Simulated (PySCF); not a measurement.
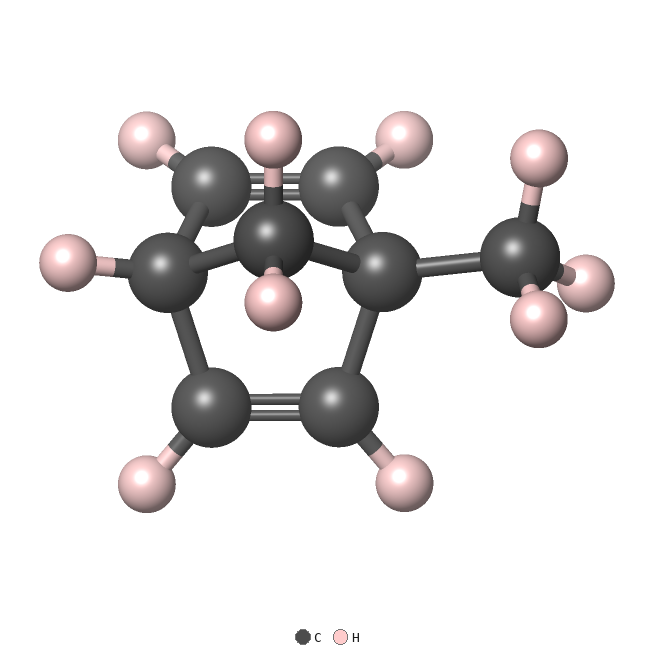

The computed structure is the end point of a GFN2-xTB optimisation. No frequency run is at hand to confirm it as a minimum. Level of theory: CAM-B3LYP/def2-SVPD, gas phase (PySCF 2.14.0). Excitations: vertical, linear response.

What does the calculation give?

The species is C8H10 (`C[C@]12C=C[C@H](C=C1)C2`).
- dipole moment: 0.10 D
- HOMO energy (Kohn–Sham orbital): −7.72 eV
- LUMO energy (Kohn–Sham orbital): 0.73 eV
- HOMO–LUMO gap: 8.45 eV
- mean static polarisability: 82.3 bohr³
- lowest vertical singlet excitation: 5.08 eV
- its oscillator strength: 0.000
- brightest of the 8 lowest singlets: 7.21 eV
- its oscillator strength: 0.19

Cost: the TDDFT CAM-B3LYP/def2-SVPD run behind this (18 atoms in its input) took 54 s of wall time on one thread (processor not recorded).
